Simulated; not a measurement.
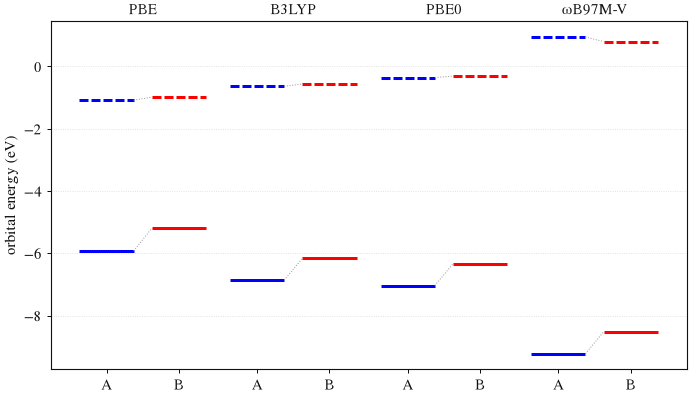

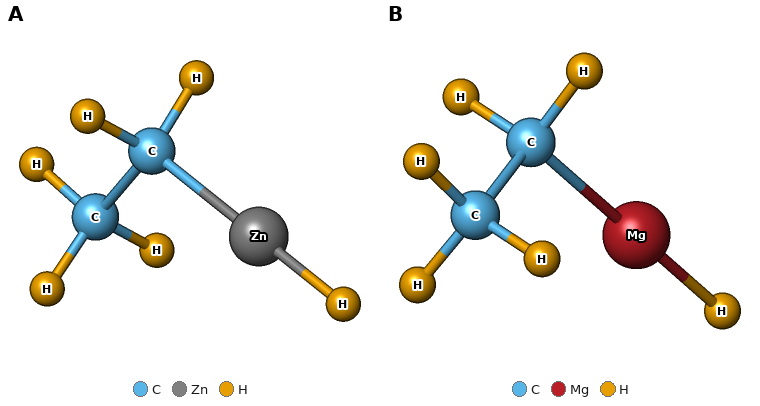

One change: A, C₂H₆Zn (SMILES C[CH2][ZnH]), becomes B, C₂H₆Mg (SMILES C[CH2][MgH]). ZnH on C is replaced by MgH. HOMO (solid) and LUMO (dashed) computed in def2-TZVPP at PBE0-D4/def2-TZVP geometries, both minima by their frequencies, gas phase. Empty levels above zero depend strongly on the basis.

> What does the change do to HOMO and LUMO?

PBE: the HOMO rises by 0.72 eV, the LUMO rises by 0.10 eV, and the separation goes from 4.84 to 4.22 eV. B3LYP: the HOMO rises by 0.69 eV, the LUMO rises by 0.07 eV, and the separation goes from 6.22 to 5.60 eV. PBE0: the HOMO rises by 0.70 eV, the LUMO rises by 0.05 eV, and the separation goes from 6.68 to 6.03 eV. ωB97M-V: the HOMO rises by 0.70 eV, the LUMO falls by 0.15 eV, and the separation goes from 10.17 to 9.32 eV.

> Do the functionals agree on the effect?

Not on every direction; the HOMO shift lies between 0.69 and 0.72 eV and the LUMO shift between −0.15 and 0.10 eV, while the separations themselves differ by up to 5.3 eV between functionals.
